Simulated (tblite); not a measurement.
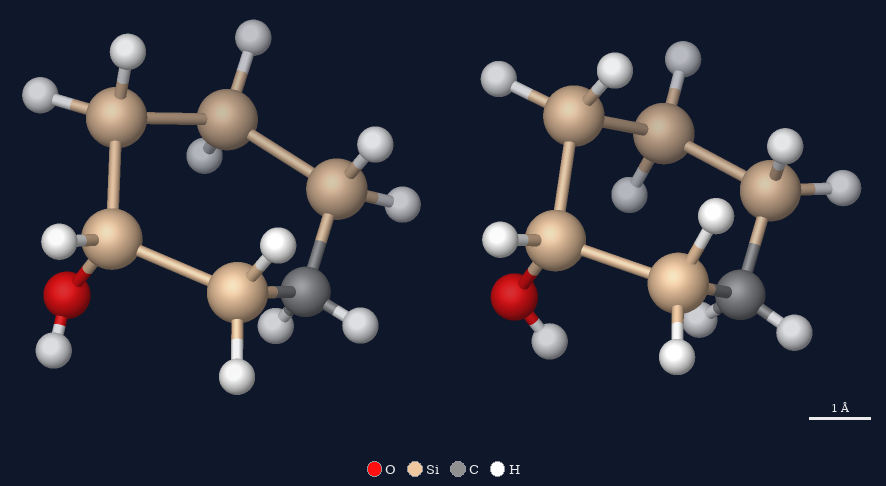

Two geometries of CH12OSi5, drawn at one scale. One is the start of a relaxation, the other its converged end. Style: ball-and-stick. Shown at a tilt.

Level of theory: tblite 0.8.0, GFN2-xTB geometry optimisation, gas phase. 

Which of the two is the end point?

The left one is the relaxed one. After 131 geometry steps the energy has fallen by 21.9 kcal/mol. An H atom moves most after the best rigid fit: 1.13 Å. By element the largest moves are H 1.13 Å, Si 0.32 Å, O 0.25 Å, C 0.17 Å. Some distances before and after: Si–Si 2.224 → 2.321 Å, Si–Si 2.243 → 2.332 Å, O–Si 1.718 → 1.645 Å, C–Si 1.861 → 1.909 Å. Among the angles between lasting bonds that change: Si–C–Si 105.8° → 117.5°, H–Si–H 113.8° → 102.9°, Si–Si–Si 105.2° → 114.4°. Groups turn about O–Si by about 65°, Si–Si by about 25°, Si–Si by about 25°.

The GFN2-xTB geometry optimisation behind this (19 atoms in its input) took 1.6 s (wall time) on one thread of Arm Neoverse V1, with a peak memory of 0.18 GiB. The host was shared, so the time is rough.
